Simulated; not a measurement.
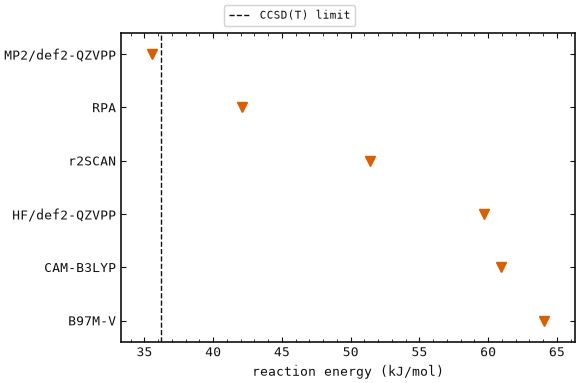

Electronic reaction energy of SbCl₂F ([F][Sb]([Cl])[Cl]) + SiH₄ ([SiH4]) → SiSbH₃Cl₂ ([SiH3][Sb]([Cl])[Cl]) + HF (F) (SMILES in brackets) at several levels (functionals in def2-TZVPP unless a basis is named), isolated molecules at PBE0-D4 triple-zeta geometries, minima by their frequencies, no zero-point or thermal terms. The line is frozen-core CCSD(T) at the basis limit (MP2 extrapolated from triple and quadruple zeta, plus CCSD(T) less MP2 in a smaller set). RPA holds a correlation term that converges slowly with the basis, so part of the distance to the limit is basis error. No dispersion term is added to r2SCAN and CAM-B3LYP. The distance of MP2/def2-QZVPP to the limit includes basis error. Core potentials past Kr.

> Which level comes closest to the line (CCSD(T) limit), and which misses most?

Closest MP2/def2-QZVPP (35.6 kJ/mol), against 36.2 kJ/mol; farthest B97M-V (64.0 kJ/mol).

> What do zero-point energy and temperature add?

Zero-point change 2.8 kJ/mol; at 298.15 K and 1 bar the CCSD(T) limit plus thermal terms gives an enthalpy of reaction of 42.3 and a free energy of 39.3 kJ/mol (harmonic PBE0-D4 modes, ideal gas).

Known limits of this run: outer-core shells are correlated without core-valence functions, which makes the correlated values less sure; spin-orbit coupling is left out, and with Sb it can shift these values.
